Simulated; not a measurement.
ZnSiP₂: single-point calculation

System: ZnSiP₂ (P3m1, 4 atoms in the cell).
Method: DFT, r2SCAN+rVV10, plane waves, PAW, no spin polarisation.

The structure was built on a prototype by a generator; it need not be a known phase. The geometry comes from this level: r2scan-rvv10.

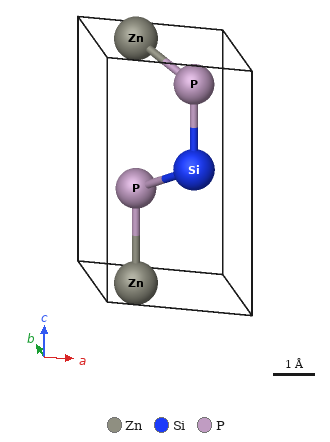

*The structure as given in the input (ball-and-stick view of the cell of the calculation, seen slightly off an axis).*

**Summary**

```json
{"quantity": "outcome", "value": "converged"}
{"quantity": "space group (tolerance 0.01 Å)", "value": "P3m1 (156)"}
{"quantity": "electrons treated", "value": "26"}
{"quantity": "free energy", "value": "−5481.4813 eV"}
{"quantity": "Fermi energy", "value": "7.525 eV"}
{"quantity": "band gap", "value": "none (metallic)"}
{"quantity": "pressure", "value": "−0.01 GPa"}
{"quantity": "largest force (length of the vector)", "value": "0.014 eV/Å"}
{"quantity": "hardware", "value": "2 threads of Intel Xeon @ 2.50GHz (Skylake/Cascade Lake), 189 GiB of memory available, shared host"}
{"quantity": "wall time", "value": "59 s (CPU time 1.8 min)"}
{"quantity": "peak memory", "value": "0.66 GiB"}
```

**The input**
```yaml
crystal:
  lattice:
    - [3.7504584338, 0.0, 0.0]
    - [-1.8752292169, 3.2479922795, 0.0]
    - [0.0, 0.0, 6.2238399422]
  atoms:
    - { symbol: Zn, position: [0.3333333333, 0.6666666667, -0.0152893912] }
    - { symbol: Si, position: [0.6666666667, 0.3333333333, 0.5222645493] }
    - { symbol: P, position: [0.3333333333, 0.6666666667, 0.3716411405] }
    - { symbol: P, position: [0.6666666667, 0.3333333333, 0.8713837013] }
kpoints:
  mp_grid: { grid: [12, 12, 6] }
  band_path:
    path:
      - [0.0, 0.0, 0.0]
      - [0.5, 0.0, 0.0]
      - [0.3333333333, 0.3333333333, 0.0]
      - [0.0, 0.0, 0.5]
      - [0.5, 0.0, 0.5]
      - [0.3333333333, 0.3333333333, 0.5]
    npoints: 1
hamiltonian:
  xc: r2scan
  dispersion: rvv10
scf:
  occupations: { method: fermi_dirac, width: 0.03 }
  n_extra_bands: 5
output:
  forces: true
  stress: true
  eigenvalues: true
  write_density: true
  write_potential: true
  elf: true
  volumetric_format: npy
```

Command:
```bash
dft run input.yaml --threads 2 --pin off --max-ram 2211MiB --backend cpu --events-out ev --progress --plain --runs-dir out
```

**Output**
```
scf.n_extra_bands = 5 over 13 filled bands (N_el = 26.0): the run solves 18 bands
Engine: dft, x86_64-unknown-linux-gnu
Pseudopotentials: kind: paw
Pseudopotential: Zn, paw, valence charge 12, recommended cutoff 500 eV (meta_gga), Zn.paw
Pseudopotential: Si, paw, valence charge 4, recommended cutoff 500 eV (meta_gga), Si.paw
Pseudopotential: P, paw, valence charge 5, recommended cutoff 500 eV (meta_gga), P.paw
Functional definition: r2SCAN+rVV10
  parameter k0 = 0.174
  parameter k1 = 0.065
  parameter a1 = 4.9479
  exchange = r2scan_x(k0 = k0, k1 = k1, a1 = a1)
  correlation = r2scan_c + rvv10(11.95, 0.0093)
Crystal: 4 atoms, lattice volume = 75.815 Å³
Basis set: ecut = 500 eV, 1943 PW (Γ), exchange–correlation on 128×128×216 points (64 copies of the dense FFT grid, shifted against one another)
Bands: 18, of which v1, the nominal top of the filled ones, is band 13 counted from 1 (12 counted from 0)
Symmetry: 6 space group operations
Space group: P3m1 (ITA 156), of the structure as read, at distance tolerance 4.2e-5 Å
k-points: 100 of 864 (time reversal used)
Non-local potential: Zn, projectors of the file, l = 0: 2, l = 1: 2, l = 2: 3, l = 3: 1
Non-local potential: Si, projectors of the file, l = 0: 2, l = 1: 2, l = 2: 2
Non-local potential: P, projectors of the file, l = 0: 2, l = 1: 2, l = 2: 2
PAW form: soft (Blöchl's): semilocal exchange-correlation on the pseudo side does not see the compensation charge
rVV10 density: all electrons in the spheres
PAW frozen core: Zn, regenerated for the run's functional (the file was generated under x = pbe(κ = 0.804, μ = 0.2195149727645171), c = pbe(β = 0.06672455060314922))
PAW frozen core: Si, regenerated for the run's functional (the file was generated under x = pbe(κ = 0.804, μ = 0.2195149727645171), c = pbe(β = 0.06672455060314922))
PAW frozen core: P, regenerated for the run's functional (the file was generated under x = pbe(κ = 0.804, μ = 0.2195149727645171), c = pbe(β = 0.06672455060314922))
PAW one-centre angular grid: Zn, 590 points (default); XC on 261 of its mesh's 2673 points in the sphere
PAW one-centre angular grid: Si, 302 points (default); XC on 160 Gauss nodes
PAW one-centre angular grid: P, 302 points (default); XC on 160 Gauss nodes
Initial density: superposition of atomic densities (neutral atoms: chi_scale 0, normalization atom), corrected by the library's trained network
Initial wavefunctions: pseudopotential atomic-orbital guess
Functional: x = r2scan, c = r2scan + rvv10(b = 11.95, C = 0.0093); τ floored in thin density (d = 2e-4 eV/Å³)
SCF iter   1: F=—  HF=-5481.500089 eV  |F-HF|=—  |Δ(HF+E_count)|=         —  Δρ=1.28e-2  dr2=1.97e-1  dr2_τ=2.27e-2  ethr=1.77e-3  ⟨swp⟩=7.2  Hψ=11703  notcnv=0
preconditioner: auto → Kerker (q_TF=auto, 2.283 Å⁻¹)  [metal: Δε(μ)=0.088 eV  Ē_g=10.245 eV  σ=0.030 eV  W_gap=0.46  n_scr=22 (ndim 8)  ℏωp=21.7 eV  f_vac=0.001  D(μ)=0.18/eV (n_scr^D=0)]
SCF iter   2: F=—  HF=-5481.499122 eV  |F-HF|=—  |Δ(HF+E_count)|=   9.68e-4  Δρ=4.10e-3  dr2=5.51e-2  dr2_τ=3.04e-4  ethr=7.58e-4  ⟨swp⟩=2.1  Hψ=4068  notcnv=0  defer=63
SCF iter   3: F=—  HF=-5481.488784 eV  |F-HF|=—  |Δ(HF+E_count)|=   1.03e-2  Δρ=3.70e-3  dr2=3.33e-2  dr2_τ=9.85e-5  ethr=2.12e-4  ⟨swp⟩=2.1  Hψ=3197  notcnv=0  defer=63
SCF iter   4: F=—  HF=-5481.481183 eV  |F-HF|=—  |Δ(HF+E_count)|=   7.60e-3  Δρ=1.46e-3  dr2=1.60e-3  dr2_τ=3.10e-5  ethr=1.28e-4  ⟨swp⟩=3.3  Hψ=3019  notcnv=0  defer=63
SCF iter   5: F=—  HF=-5481.481465 eV  |F-HF|=—  |Δ(HF+E_count)|=   2.82e-4  Δρ=6.18e-4  dr2=1.09e-3  dr2_τ=1.09e-5  ethr=6.17e-6  ⟨swp⟩=2.1  Hψ=3793  notcnv=0  defer=59
SCF iter   6: F=—  HF=-5481.481271 eV  |F-HF|=—  |Δ(HF+E_count)|=   1.94e-4  Δρ=2.02e-4  dr2=4.14e-5  dr2_τ=4.74e-7  ethr=4.20e-6  ⟨swp⟩=2.2  Hψ=2185  notcnv=0  defer=59
SCF iter   7: F=—  HF=-5481.481283 eV  |F-HF|=—  |Δ(HF+E_count)|=   1.23e-5  Δρ=6.37e-5  dr2=5.04e-6  dr2_τ=1.01e-7  ethr=1.59e-7  ⟨swp⟩=2.0  Hψ=2845  notcnv=0  defer=59
SCF iter   8: F=—  HF=-5481.481284 eV  |F-HF|=—  |Δ(HF+E_count)|=   2.11e-7  Δρ=1.88e-5  dr2=3.18e-7  dr2_τ=6.86e-9  ethr=1.94e-8  ⟨swp⟩=2.5  Hψ=2886  notcnv=0  defer=59
SCF iter   9: F=-5481.481284 eV  HF=-5481.481284 eV  |F-HF|=2.21e-8  |Δ(HF+E_count)|=   1.02e-7  Δρ=4.72e-6  dr2=4.75e-8  dr2_τ=4.48e-10  ethr=3.85e-10  ⟨swp⟩=14.9  Hψ=15576  notcnv=0
SCF 1 converged in 9 iterations: F = -5481.481284 eV  dr2 = 4.75e-8
  greatest PAW one-centre occupation: 0.980 electrons in one spin orbital (limit 2), on the Zn atom at site 0 (counted from 0), in its partial waves of l = 2
NSCF: frozen V_eff on 6 k-points
SCF converged after 9 iterations
Free energy (F): -5481.481284 eV
Harris-Foulkes:  -5481.481284 eV  (|F-HF|=2.21e-8)
Internal energy: -5481.478960 eV  (E = F + TS)
E sigma→0 (E₀):  -5481.480122 eV
Entropy (-TS):   -0.002324 eV (-0.581 meV/atom)
Fermi energy:    7.525110 eV
--- Per-component energies (eV) ---
  E_band       = 20.431470
  E_kinetic    = 312.636537
  E_local      = -2343.008824  (includes V_loc(G=0)·N_el)
  E_nonlocal   = 703.901911
  E_hartree    = 995.965007
  E_xc         = -291.510333
  E_vxc        = -236.075524  (∫ρ·V_xc dr)
  E_paw        = -3516.073919  (= ΣΔE_a)
  E_vpaw       = -420.035922  (= ΣTr[D̂ρ^β])
  E_aug_tail   = 0.000016  (compensation charges beyond the density's cutoff)
  E_vtau       = 11.084051  (kinetic-family band-sum trace: ∫τ·v_τ [+ j·A + Jᵃ·Aᵃ] dr)
  E_ewald      = -1342.948619
  E_core_change = -0.440736  (= ΣΔE_core)
  E_smearing   = -0.002324  (= −TS)
  E_closure    = -0.000000  (closes the sum)
  Σ components = -5481.481284   (vs F -5481.481284, Δ=0.00e0)
--- Forces (eV/Å), atoms counted from 1 ---
  atom   1  Zn    -0.00000000     0.00000000    -0.00395867
  atom   2  Si     0.00000000    -0.00000000    -0.01432828
  atom   3  P     -0.00000000     0.00000000     0.01065227
  atom   4  P      0.00000000    -0.00000000     0.00757530
  max |Σ_I F_I| component: 5.94e-5 eV/Å
--- Stress (GPa, compression-positive) ---
       -0.032837      -0.000000      -0.000000
       -0.000000      -0.032837      -0.000000
       -0.000000      -0.000000       0.033837
  P = ⅓ Tr σ = -0.0106 GPa (-0.106 kbar)
--- Band table (eV; the first three rows and the last of 100) ---
  k-point 0: bands = ["-7.1296", "-4.4112", "-0.5386", "-0.1227", "-0.1227", "0.1153", "0.2736", "0.2736", "4.5486", "4.5486", "6.3057", "7.6880", "7.6880", "7.8115", "9.6350", "9.6350", "10.3700", "11.7805"]
  k-point 1: bands = ["-7.0833", "-4.5768", "-0.5090", "-0.1229", "-0.1229", "0.2725", "0.2725", "0.4613", "4.5740", "4.5740", "5.5694", "7.6002", "7.6002", "7.9140", "9.6914", "9.6914", "10.9956", "11.6678"]
  k-point 2: bands = ["-6.9783", "-4.8889", "-0.4850", "-0.1232", "-0.1232", "0.2703", "0.2703", "1.3944", "4.1807", "4.6272", "4.6272", "7.4333", "7.4333", "8.0049", "9.7990", "9.7990", "11.2876", "12.4777"]
  k-point 99: bands = ["-4.4018", "-4.1120", "-1.6435", "-0.0625", "0.0599", "0.2336", "0.2713", "0.7069", "1.3448", "1.3697", "3.6495", "4.2669", "5.5494", "9.3988", "9.8517", "10.6815", "12.3417", "12.6831"]
```

**File bands.tsv**
```
# k_distance	band_0	band_1	band_2	band_3	band_4	band_5	band_6	band_7	band_8	band_9	band_10	band_11	band_12	band_13	band_14	band_15	band_16	band_17
# fermi_ev = 7.525110
# lock_threshold_ev = 1e-6
# [0, 0, 0] at k_distance = 0.000000
# [0.5, 0, 0] at k_distance = 0.967241
# [0.3333333333, 0.3333333333, 0] at k_distance = 1.525679
# [0, 0, 0.5] at k_distance = 2.751320
# [0.5, 0, 0.5] at k_distance = 3.718562
# [0.3333333333, 0.3333333333, 0.5] at k_distance = 4.276999
# levels_relative_to = fermi_ev
# free_energy_ev = -5481.481284
# largest_residual_norms_ev = 1.120e-3 1.251e-3 1.373e-3 7.329e-4 5.495e-4 5.909e-4 5.818e-4 9.565e-4 1.354e-3 2.063e-3 1.855e-3 8.446e-4 1.035e-3 1.677e-3 1.535e-3 1.533e-3 1.527e-3 1.440e-3
0.000000	-14.654709	-11.936262	-8.063736	-7.647831	-7.647831	-7.409842	-7.251516	-7.251516	-2.976479	-2.976479	-1.219373	0.162909	0.162909	0.286439	2.109886	2.109886	2.844847	4.255382
0.967241	-12.638784	-11.464024	-8.929943	-7.592060	-7.475341	-7.350377	-7.198370	-6.808470	-5.409122	-5.323070	-4.485501	-3.550699	-1.188876	0.041050	2.806306	3.440603	4.010377	5.435116
1.525679	-11.977759	-11.739999	-8.800626	-7.507125	-7.414044	-7.393123	-7.283415	-6.568362	-6.483684	-5.182814	-4.313297	-4.087139	-3.168212	1.080714	4.140155	5.187376	5.502175	5.557974
2.751320	-14.442309	-12.566699	-8.003851	-7.648470	-7.648470	-7.255847	-7.255847	-5.047362	-4.588531	-2.869907	-2.869907	-0.172039	-0.172039	0.511377	2.326345	2.326345	3.654106	5.651880
3.718562	-12.470270	-11.596261	-9.172403	-7.507932	-7.487914	-7.394596	-7.202601	-7.065534	-6.289338	-4.306028	-3.673142	-2.512107	-1.703214	0.001183	1.425207	2.532851	3.776966	4.966665
4.276999	-11.926885	-11.637083	-9.168603	-7.587573	-7.465171	-7.291479	-7.253858	-6.818179	-6.180261	-6.155442	-3.875583	-3.258233	-1.975712	1.873702	2.326552	3.156364	4.816629	5.157995
```

**File rho_z.tsv**
```
# z_ang	rho[e/angstrom^3]
# format = dft-planar-average/11
# lattice	3.750458434	0.000000000	0.000000000
# lattice	-1.875229217	3.247992280	0.000000000
# lattice	0.000000000	0.000000000	6.223839942
# sites	4
# site	30	0.000000000	2.165328186	-0.095158724
# site	14	1.875229217	1.082664093	3.250490962
# site	15	0.000000000	2.165328186	2.313034974
# site	15	1.875229217	1.082664093	5.423352685
0.000000	1.348978e0
0.115256	1.004717e0
0.230513	6.470324e-1
0.345769	3.977679e-1
0.461025	2.566337e-1
0.576281	1.799341e-1
0.691538	1.361749e-1
0.806794	1.117696e-1
0.922050	1.009639e-1
1.037307	9.985666e-2
1.152563	1.060286e-1
1.267819	1.185927e-1
1.383076	1.369068e-1
1.498332	1.597437e-1
1.613588	1.844090e-1
1.728844	2.071308e-1
1.844101	2.252246e-1
1.959357	2.392901e-1
2.074613	2.531593e-1
2.189870	2.708468e-1
2.305126	2.935930e-1
2.420382	3.191812e-1
2.535638	3.429074e-1
2.650895	3.588372e-1
2.766151	3.615095e-1
2.881407	3.483775e-1
2.996664	3.213845e-1
3.111920	2.861406e-1
3.227176	2.493090e-1
3.342433	2.163561e-1
3.457689	1.905808e-1
3.572945	1.730437e-1
3.688201	1.627980e-1
3.803458	1.574518e-1
3.918714	1.544797e-1
4.033970	1.526200e-1
4.149227	1.523347e-1
4.264483	1.549942e-1
4.379739	1.619291e-1
4.494996	1.738562e-1
4.610252	1.904324e-1
4.725508	2.099994e-1
4.840764	2.301016e-1
4.956021	2.493266e-1
5.071277	2.687502e-1
5.186533	2.921919e-1
5.301790	3.241619e-1
5.417046	3.677965e-1
5.532302	4.295923e-1
5.647558	5.310878e-1
5.762815	7.129845e-1
5.878071	9.993970e-1
5.993327	1.316966e0
6.108584	1.479019e0
```

**File v_z.tsv**
```
# z_ang	v_es[eV]	v_tot[eV]
# format = dft-planar-average/11
# xc	r2scan
# density_cutoff_ev	2500
# datasets	Zn=:simpson_from_first_knot:soft:shift=0	Si=:simpson_from_first_knot:soft:shift=0	P=:simpson_from_first_knot:soft:shift=0
# lattice	3.750458434	0.000000000	0.000000000
# lattice	-1.875229217	3.247992280	0.000000000
# lattice	0.000000000	0.000000000	6.223839942
# sites	4
# site	30	0.000000000	2.165328186	-0.095158724
# site	14	1.875229217	1.082664093	3.250490962
# site	15	0.000000000	2.165328186	2.313034974
# site	15	1.875229217	1.082664093	5.423352685
0.000000	5.467732e-2	-1.279530e1
0.115256	1.294397e0	-1.085042e1
0.230513	2.557102e0	-8.758315e0
0.345769	3.889929e0	-6.397097e0
0.461025	5.255988e0	-3.997863e0
0.576281	6.615522e0	-1.642617e0
0.691538	7.881513e0	3.047697e-1
0.806794	8.874334e0	1.504235e0
0.922050	9.433565e0	2.174012e0
1.037307	9.620206e0	2.276028e0
1.152563	9.580356e0	2.237357e0
1.267819	9.300521e0	1.725689e0
1.383076	8.742349e0	7.653087e-1
1.498332	7.815034e0	-4.915053e-1
1.613588	6.413841e0	-2.344478e0
1.728844	4.587196e0	-4.585504e0
1.844101	2.548995e0	-7.008016e0
1.959357	5.724169e-1	-9.485500e0
2.074613	-1.125941e0	-1.173187e1
2.189870	-2.440532e0	-1.354859e1
2.305126	-3.353949e0	-1.487480e1
2.420382	-3.927309e0	-1.579765e1
2.535638	-4.311784e0	-1.641301e1
2.650895	-4.532949e0	-1.672075e1
2.766151	-4.510870e0	-1.678275e1
2.881407	-4.250964e0	-1.651902e1
2.996664	-3.862721e0	-1.607338e1
3.111920	-3.438665e0	-1.531066e1
3.227176	-2.944476e0	-1.439236e1
3.342433	-2.222220e0	-1.315359e1
3.457689	-1.151033e0	-1.150251e1
3.572945	2.633994e-1	-9.445318e0
3.688201	1.949938e0	-7.114543e0
3.803458	3.782402e0	-4.833466e0
3.918714	5.563041e0	-2.834175e0
4.033970	7.041929e0	-1.391115e0
4.149227	8.061228e0	-2.492192e-1
4.264483	8.668679e0	4.151842e-1
4.379739	8.916385e0	5.193787e-1
4.494996	8.781517e0	1.254580e-1
4.610252	8.188639e0	-7.100420e-1
4.725508	7.046783e0	-2.280391e0
4.840764	5.421469e0	-4.340436e0
4.956021	3.536024e0	-6.634515e0
5.071277	1.687235e0	-9.004265e0
5.186533	-2.301893e-2	-1.124444e1
5.301790	-1.624758e0	-1.337280e1
5.417046	-2.999108e0	-1.520003e1
5.532302	-3.957718e0	-1.663632e1
5.647558	-4.385361e0	-1.740802e1
5.762815	-4.250717e0	-1.761411e1
5.878071	-3.585894e0	-1.715668e1
5.993327	-2.511981e0	-1.610567e1
6.108584	-1.234177e0	-1.460542e1
```

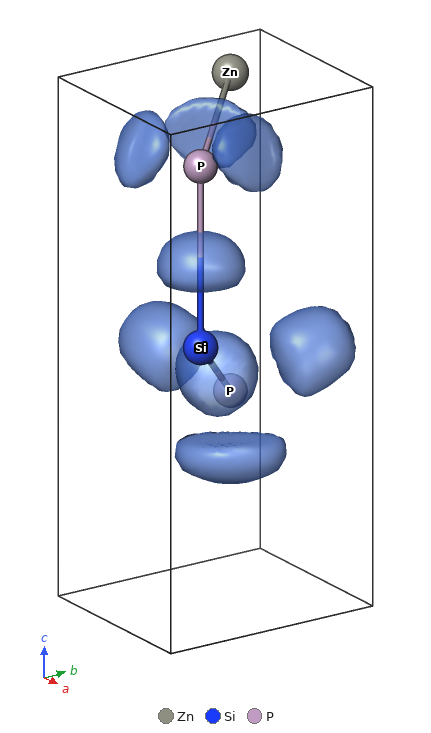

*Isosurface of the electron localisation function at 0.85 (blue), seen slightly off an axis. Core shells and regions of very low density are left out. Sticks mark near contacts. The outline is the cell set on symmetry axes.*

Profiles from the grid: Si–P (2.17 Å): the ELF peaks at about 0.95 between the atoms, which marks a covalent bond. Zn–P (2.28 Å): the ELF is about 0.65 at the midpoint. In a PAW calculation such maps are meaningful between the atoms, not at the nuclei.

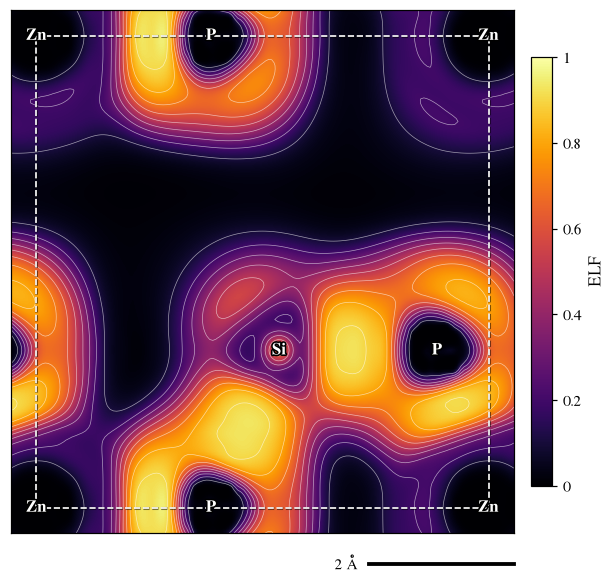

*ELF on the (110) plane of the conventional cell.*

Si–P (2.17 Å): the ELF peaks at about 0.95 between the atoms, which marks a shared electron pair. Zn–P (2.28 Å): the ELF is about 0.65 at the midpoint. Si–P (2.36 Å): the ELF peaks at about 0.95 between the atoms, which marks localised, shared-pair bonding. Zn–P (2.41 Å): the ELF is about 0.60 at the midpoint.
